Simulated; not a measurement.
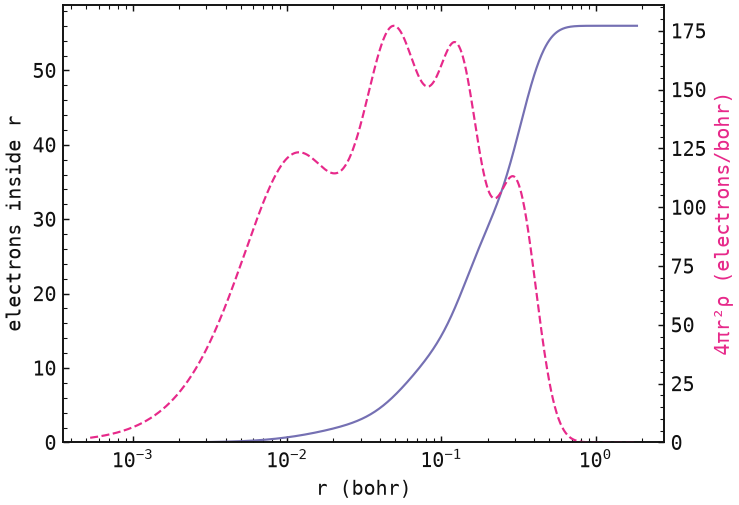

System: the americium ion Am³⁹⁺, configuration [Kr] 4d10 4f10 (high spin). Computed with the in-house radial solver: non-relativistic Kohn-Sham, PBEsol, spin-polarised, spherical densities, point nucleus.

The plot shows the number of electrons inside radius r (solid) and the radial density 4πr²ρ (dashed).

> Describe it and give its main numbers.

The count levels off at 56 electrons. Half of them lie within 0.191 bohr, 90 % within 0.415 bohr and 99 % within 0.589 bohr. The radial density has minima at 0.0203, 0.0818 and 0.221 bohr, where the count stands at 1.9, 11.5 and 31.1; these part the shells that the density resolves.

Cost: the run behind this needed 0.12 s on one thread (processor not recorded).
